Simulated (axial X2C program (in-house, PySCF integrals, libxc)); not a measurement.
## BrSe⁺: relativistic diatomic calculation

BrSe⁺, single determinant with Ω = 0 (not the lowest found). Computed at this level: PBE0, two-component X2C with atomic mean-field Coulomb and Gaunt terms, Br dyall-cv3z, Se dyall-cv3z (cores contracted) (axial X2C program (in-house, PySCF integrals, libxc)).

### Input file
```
{"zs": [35, 34], "q": 1, "bas": ["dyall-cv3z", "dyall-cv3z"], "levels": ["PBE0", "HF", "PBE50"], "cc": true, "r0": 2.3, "thr": -2.0, "nmax": 90, "npts": 10, "nst": 2, "ntry": 6}
```

The line is the task of a batch: nuclear charges, charge, bases, the levels to run, a first guess of the distance and further settings. This report covers PBE0 with spin-orbit coupling. The log is that of the reference distance 2.177 Å, started from orbitals converged before.

The run was one of a batch that the task file lists, launched with:
```bash
python <driver script> task.json out
```

### Output
```
two-component X2C + atomic mean field  PBE0
basis functions 204  fitting functions 1165  grid points 5802
iter        total energy     max residual
   1      -5033.646653598     7.81e-05
   2      -5033.646653276     1.94e-04
   3      -5033.646653677     9.76e-06
   4      -5033.646653679     1.78e-06
converged
one-electron -7556.09312517  Coulomb 2415.73717023  exact exchange -44.39988499  xc functional -136.26337370  nuclear repulsion 289.26085484  atomic mean-field constant -1.88829489
```

### The points of the curve

| R (Å) | E (hartree) | dipole (D; origin at the first atom, positive when the second is positive) | highest filled (eV) | lowest empty (eV) |
| --- | --- | --- | --- | --- |
| 1.894 | −5033.599579 | 4.64 | −13.75 | −11.33 |
| 1.981 | −5033.627954 | 5.08 | −13.93 | −11.52 |
| 2.046 | −5033.639715 | 5.42 | −14.06 | −11.65 |
| 2.112 | −5033.645461 | 5.75 | −14.19 | −11.78 |
| 2.177 | −5033.646654 | 6.09 | −14.30 | −11.89 |
| 2.253 | −5033.643802 | 6.48 | −14.42 | −12.02 |
| 2.329 | −5033.637689 | 6.87 | −14.52 | −12.13 |
| 2.427 | −5033.626688 | 7.35 | −14.64 | −12.25 |
| 2.547 | −5033.610555 | 7.92 | −14.75 | −12.38 |

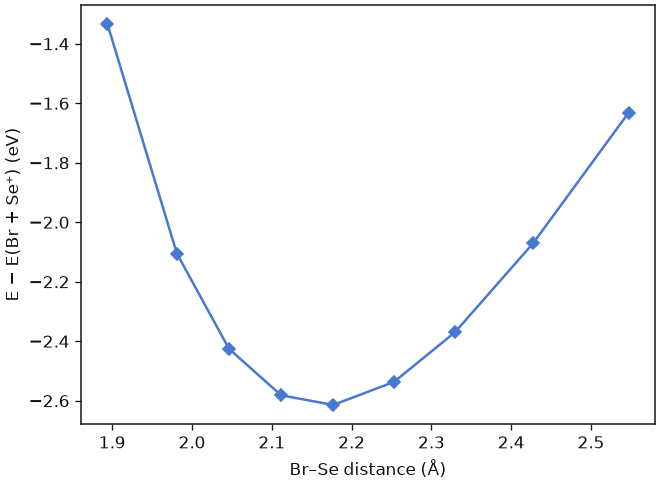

*Energy at 9 bond lengths, for one set of occupations held fixed; the line joins the points.*

A polynomial of degree 6 through 9 points gives rₑ = 2.164 Å, ωₑ = 396.0 cm⁻¹, ωₑxₑ = 0.88 cm⁻¹ and Bₑ = 0.09063 cm⁻¹. The minimum lies 2.62 eV below Br + Se⁺, each computed as one determinant at the same level.

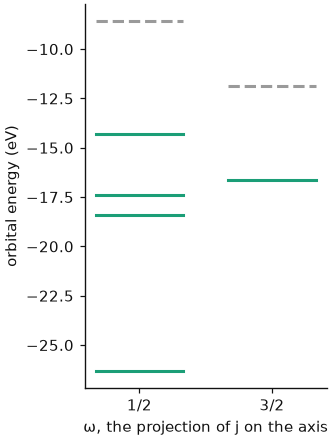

*Orbital energies near the frontier at 2.18 Å, filled (solid) and empty (dashed); the Kramers partners at −ω are degenerate and not drawn.*

The highest filled spinor (1/2; 66 % Se p, 30 % Br p) lies at −14.30 eV, the lowest empty one (3/2; 70 % Se p, 26 % Br p) at −11.89 eV.

### Summary

```tsv
quantity	value
outcome	converged
bond length rₑ	2.164 Å
ωₑ	396.0 cm⁻¹
energy at the minimum	−5033.64672 hartree
depth below the fragments	2.62 eV
hardware	1 thread of Arm Neoverse V2, 24 GiB of memory available, shared host
wall time	3.2 s
peak memory	0.8 GiB
```

### Notes

To bear in mind: 9 of the 10 points asked for were kept.
